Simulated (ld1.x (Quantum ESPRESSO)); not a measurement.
# A TM potential for Yb, from input to tests

Aim: build the potential from the settings below, then test how well it stands in for the atom: other configurations, scattering, ghost states and the plane-wave cutoff that it needs.

The numbers are computed with ld1.x (Quantum ESPRESSO) 7.5 (LDA (PW92), scalar-relativistic, spin-unpolarised reference atom).

**1. Settings**

Typed settings, in words:

| Quantity | Value |
| --- | --- |
| element | ytterbium (Yb, Z = 70) |
| type | norm-conserving Troullier–Martins (Kleinman–Bylander form) |
| frozen core | [Kr] 4d10 5s2 |
| valence charge | 22 |
| reference configuration | 4f14 5p6 5d0 6s2 6p0 |
| partial waves | 6s (bound): rc 3.05 bohr; 5p (bound): rc 1.75 bohr; 5d (bound, empty): rc 2.15 bohr; 4f (bound): rc 1.05 bohr |
| local potential | all-electron potential smoothed inside 1.10 bohr (lloc = -2) |
| core correction | not asked for |

The nodes and maxima of the atom's own shells, from an earlier all-electron run, set the scale for the radii.

All-electron outer shells of the reference configuration (LDA (PW92), scalar-relativistic, ld1.x):

```tsv
shell	level (eV)	outermost node (bohr)	outermost maximum (bohr)
4d	-177.78	0.24	0.49
5s	-55.10	0.58	1.07
5p	-27.59	0.62	1.24
6s	-4.08	1.46	3.20
4f	-3.24	–	0.49
6p	-1.16	1.81	4.66
5d	-0.83	0.70	2.12
```

**2. Generating the potential**

File Yb.in:

```
 &input
   title='Yb', zed=70., rel=1, dft='PW', iswitch=3,
   config='[Xe] 4f14 5d0 6s2 6p0',
   nld=4, rlderiv=3.30, eminld=-4.0, emaxld=5.0, deld=0.02
 /
 &inputp
   pseudotype=2, tm=.true., lloc=-2, rcloc=1.10,
   nlcc=.false.,
   file_pseudopw='Yb.UPF', file_wfcaegen='ae.wfc', file_wfcncgen='nc.wfc', file_beta='beta', file_chi='chi'
 /
4
6S  1  0   2.00   0.00  3.05  3.05  0.0
5P  2  1   6.00   0.00  1.75  1.75  0.0
5D  3  2   0.00   0.00  2.15  2.15  0.0
4F  4  3  14.00   0.00  1.05  1.05  0.0
 &test
   configts(1)='4f14 5p6 5d0 6s2 6p0'
 /
```

Command:

```console
$ ld1.x < Yb.in > Yb.out
```

Output in Yb.out (without the banner and most projector matrices):

```text
     Program LD1 v.7.5
     --------------------------- All-electron run ----------------------------

     Yb
     scalar relativistic calculation

     atomic number is 70.00
     dft =PW   lsd =0 sic =0 latt =0  beta=0.20 tr2=1.0E-14
     Exchange-correlation= PW
                           (   1   4   0   0   0   0   0)
     mesh =1269 r(mesh) =  99.63413 a.u. xmin = -7.00 dx = 0.01250
     1 Ry =  13.60569312 eV, c = 137.03599908

     n l     nl                  e(Ry)          e(Ha)          e(eV)
     1 0     1S 1( 2.00)     -4497.5236     -2248.7618    -61191.9253
     2 0     2S 1( 2.00)      -762.0749      -381.0374    -10368.5572
     2 1     2P 1( 6.00)      -671.8919      -335.9460     -9141.5555
     3 0     3S 1( 2.00)      -171.7298       -85.8649     -2336.5028
     3 1     3P 1( 6.00)      -144.5492       -72.2746     -1966.6917
     4 0     4S 1( 2.00)       -33.7396       -16.8698      -459.0508
     4 1     4P 1( 6.00)       -24.8136       -12.4068      -337.6056
     3 2     3D 1(10.00)      -111.4019       -55.7009     -1515.6996
     5 0     5S 1( 2.00)        -4.0499        -2.0250       -55.1017
     5 1     5P 1( 6.00)        -2.0275        -1.0137       -27.5850
     4 2     4D 1(10.00)       -13.0666        -6.5333      -177.7806
     4 3     4F 1(14.00)        -0.2383        -0.1192        -3.2424
     5 2     5D 1( 0.00)        -0.0607        -0.0304        -0.8263
     6 0     6S 1( 2.00)        -0.2998        -0.1499        -4.0786
     6 1     6P 1( 0.00)        -0.0849        -0.0424        -1.1551

     final scf error:  6.4E-15 reached in  34 iterations

     Etot =  -28102.347740 Ry,  -14051.173870 Ha, -382351.919382 eV

     Ekin =   30621.671513 Ry,   15310.835757 Ha,  416629.065524 eV
     Encl =  -69197.461591 Ry,  -34598.730795 Ha, -941479.427292 eV
     Eh   =   11041.732869 Ry,    5520.866435 Ha,  150230.428963 eV
     Exc  =    -568.290531 Ry,    -284.145266 Ha,   -7731.986576 eV

     normalization and overlap integrals

     s(1S/1S) =  1.000000  <r> =   0.0197  <r2> =    0.0005  r(max) =   0.0125
     s(2S/2S) =  1.000000  <r> =   0.0834  <r2> =    0.0082  r(max) =   0.0708
     s(2P/2P) =  1.000000  <r> =   0.0742  <r2> =    0.0067  r(max) =   0.0572
     s(3S/3S) =  1.000000  <r> =   0.2169  <r2> =    0.0538  r(max) =   0.1997
     s(3P/3P) =  1.000000  <r> =   0.2164  <r2> =    0.0543  r(max) =   0.1972
     s(4S/4S) =  1.000000  <r> =   0.4881  <r2> =    0.2691  r(max) =   0.4557
     s(4P/4P) =  1.000000  <r> =   0.5185  <r2> =    0.3061  r(max) =   0.4790
     s(3D/3D) =  1.000000  <r> =   0.1962  <r2> =    0.0451  r(max) =   0.1595
     s(5S/5S) =  1.000000  <r> =   1.2076  <r2> =    1.6459  r(max) =   1.0661
     s(5P/5P) =  1.000000  <r> =   1.4523  <r2> =    2.4136  r(max) =   1.2386
     s(4D/4D) =  1.000000  <r> =   0.5603  <r2> =    0.3648  r(max) =   0.4912
     s(4F/4F) =  1.000001  <r> =   0.7910  <r2> =    0.8855  r(max) =   0.4851
     s(5D/5D) =  1.000000  <r> =   3.7019  <r2> =   18.1484  r(max) =   2.1202
     s(6S/6S) =  1.000000  <r> =   3.8712  <r2> =   17.1430  r(max) =   3.2027
     s(6P/6P) =  1.000000  <r> =   5.7226  <r2> =   37.9885  r(max) =   4.6600

     ------------------------ End of All-electron run ------------------------

     --------------------- Generating NC pseudopotential ---------------------

      Generating local potential from pseudized AE potential:
      Matching radius rcloc =   1.1000
      Enforcing V''(0)=0 (lloc=-2)

      Local pseudo, rcloc= 1.107 Estimated cut-off energy=    25.95 Ry

      Wfc   6S  rcut= 3.085  Using Troullier-Martins method

      Wfc   5P  rcut= 1.736  Using Troullier-Martins method

      Wfc   5D  rcut= 2.174  Using Troullier-Martins method

      Wfc   4F  rcut= 1.053  Using Troullier-Martins method

     ------------------- End of pseudopotential generation -------------------

     [... the all-electron block is printed once more ...]


     Computing logarithmic derivative in   3.30446
     Computing logarithmic derivative in   3.30446
     Computing the partial wave expansion
     R is outside the sphere for l=    0 j= 0.00
     R is outside the sphere for l=    1 j= 0.00
     R is outside the sphere for l=    2 j= 0.00
     R is outside the sphere for l=    3 j= 0.00

     ---------------------- Testing the pseudopotential ----------------------

     Yb
     scalar relativistic calculation

     atomic number is 70.00   valence charge is 22.00
     dft =PW   lsd =0 sic =0 latt =0  beta=0.20 tr2=1.0E-14
     mesh =1269 r(mesh) =  99.63413 xmin = -7.00 dx = 0.01250

     n l     nl             e AE (Ry)        e PS (Ry)    De AE-PS (Ry)
     4 3     4F   1(14.00)       -0.23831       -0.23829       -0.00003
     2 1     5P   1( 6.00)       -2.02746       -2.02747        0.00001
     3 2     5D   1( 0.00)       -0.06073       -0.06073       -0.00000
     1 0     6S   1( 2.00)       -0.29977       -0.29977        0.00000
     3 1     6P   1( 0.00)       -0.08490       -0.08602        0.00112

     eps = 6.2E-15  iter = 10

     Etot =  -28102.347740 Ry,  -14051.173870 Ha, -382351.919382 eV
     Etotps =  -401.662371 Ry,    -200.831185 Ha,   -5464.894955 eV

     Ekin =     574.735606 Ry,     287.367803 Ha,    7819.676287 eV
     Encl =   -1008.440064 Ry,    -504.220032 Ha,  -13720.526040 eV
     Ehrt =     397.879892 Ry,     198.939946 Ha,    5413.431716 eV
     Ecxc =     -38.940525 Ry,     -19.470262 Ha,    -529.812832 eV
     Epseu=    -326.897281 Ry,    -163.448640 Ha,   -4447.664087 eV

     ---------------------- End of pseudopotential test ----------------------
```

It took 3.8 s on 1 thread of Neoverse-V1, shared host. (Generation and the later configuration tests together.)

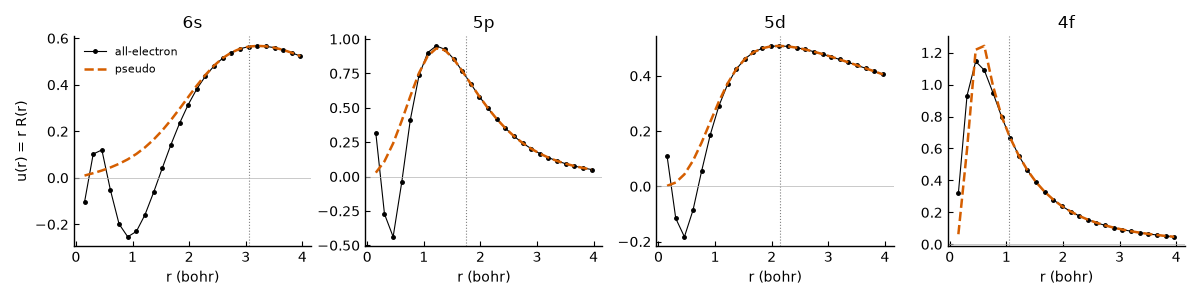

All-electron and pseudo partial waves (6s, 5p, 5d, 4f), with the matching radii dotted. The curves join 26 sampled radii, too few to resolve the innermost nodes.

(Part 1 of 2 ends here.)
